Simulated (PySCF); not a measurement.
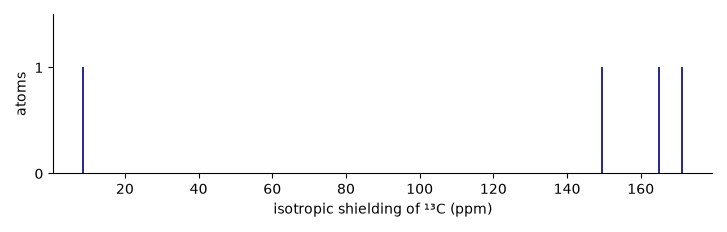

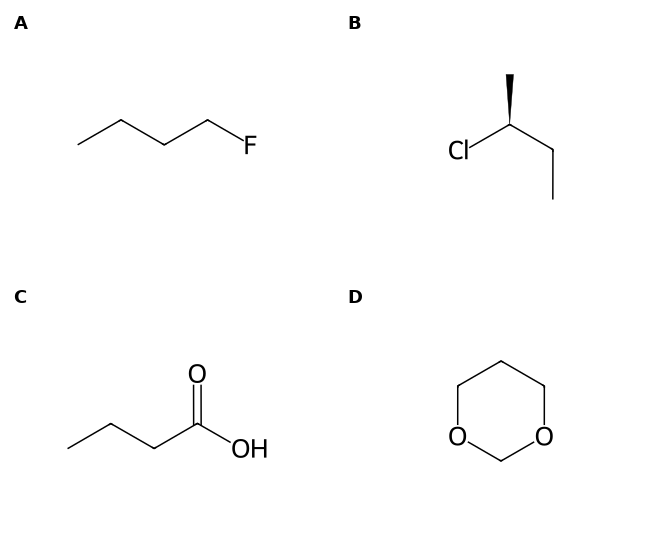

The sticks are computed shieldings of one of the molecules, for one fixed geometry (GFN2-xTB) with near-equal lines merged to their mean. Low shielding means a high chemical shift. Method: GIAO PBE0/pcSseg-1 NMR shielding, non-relativistic, gas phase (PySCF 2.14.0).

Which molecule gives this pattern?

C, `CCCC(=O)O`. Its 4 C atoms give lines at 8.7, 149.4, 165.0, 171.3 ppm.

Run times: 4 timed runs behind this (PBE0/pcSseg-1 NMR shielding; inputs of 14 atoms) needed 10 to 16 s of wall time each, on one thread (processor not recorded).
